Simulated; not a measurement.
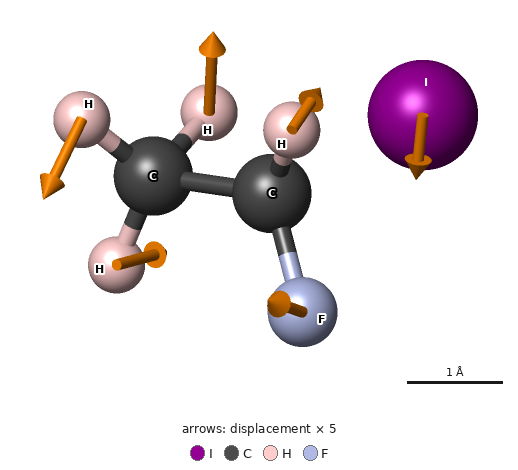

This is a constrained relaxation of C₂H₄FI. The starting structure is drawn; orange arrows show the displacements, 5 times their true length. The two geometries are superimposed by the best rigid fit.

The picture is a ball-and-stick view, seen from a free direction.

The reaction that was planned forms I1–H8 and breaks I1–C2, C5–H8 (atoms numbered from 1 in input order).

The calculation used an electronic-structure code, RKS PBE0-D4/def2-SVP.

Input
```yaml
crystal:
  periodic: [false, false, false]
  atoms:
    - {symbol: I, position_ang: [-2.412000, 0.018900, 0.036700]}
    - {symbol: C, position_ang: [-0.041200, -0.693900, -0.276700]}
    - {symbol: H, position_ang: [-0.022700, -0.956500, -1.331600]}
    - {symbol: F, position_ang: [0.182400, -1.766200, 0.472500]}
    - {symbol: C, position_ang: [0.588100, 0.581400, 0.181000]}
    - {symbol: H, position_ang: [1.282300, 1.004700, -0.529100]}
    - {symbol: H, position_ang: [1.003700, 0.500400, 1.175200]}
    - {symbol: H, position_ang: [-0.580600, 1.311200, 0.272000]}
basis:
  gaussian: {orbitals: def2-SVP}
hamiltonian: {xc: pbe0, dispersion: d4}
relax: {f_tol: 0.08, max_steps: 120, escape_saddle: false, constraints: [{distance: [0, 7]}, {distance: [0, 1]}, {distance: [4, 7]}]}
```

> What happened in the run?

The largest move after the best rigid fit is that of H8, 0.22 Å. Largest moves by element: H 0.22 Å, I 0.15 Å, F 0.15 Å, C 0.01 Å. Near-neighbour distances that change, for instance: C5–H6 1.080 → 1.100 Å, C2–F4 1.327 → 1.317 Å, C2–H3 1.087 → 1.097 Å, C2–C5 1.494 → 1.486 Å. Among the angles between lasting bonds that change: H6–C5–H8 112.4° → 116.4°, C2–C5–H8 96.6° → 94.6°. The optimiser took 7 steps. The run took about 30 core-seconds on a shared host.
